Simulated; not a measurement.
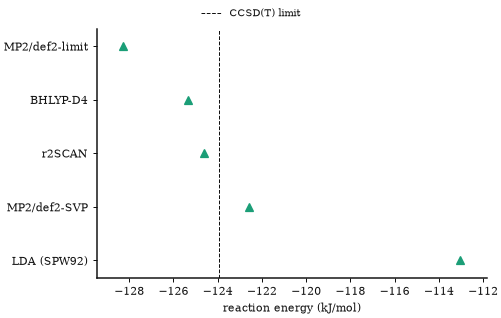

Electronic reaction energy of C₂H₅AlF₂ (C[CH2][Al]([F])[F]) + H₂Se ([SeH2]) → AlHSeF₂ ([F][Al]([F])[SeH]) + C₂H₆ (CC) (SMILES in brackets) at several levels (functionals in def2-TZVPP unless a basis is named), isolated molecules at PBE0-D4 triple-zeta geometries, minima by their frequencies, no zero-point or thermal terms. The line is frozen-core CCSD(T) at the basis limit (MP2 extrapolated from triple and quadruple zeta, plus CCSD(T) less MP2 in a smaller set). No dispersion term is added to r2SCAN. The distance of MP2/def2-SVP to the limit includes basis error.

Q: Which level comes closest to the line (CCSD(T) limit), and which misses most?

A: Closest r2SCAN (−124.6 kJ/mol), against −123.9 kJ/mol; farthest LDA (SPW92) (−113.0 kJ/mol).

Q: What do zero-point energy and temperature add?

A: Zero-point change 12.6 kJ/mol; at 298.15 K and 1 bar the CCSD(T) limit plus thermal terms gives an enthalpy of reaction of −113.4 and a free energy of −108.5 kJ/mol (harmonic PBE0-D4 modes, ideal gas).

Known limits of this run: no scalar relativity up to krypton; outer-core shells are correlated without core-valence functions, which makes the correlated values less sure; one conformer of each flexible molecule.
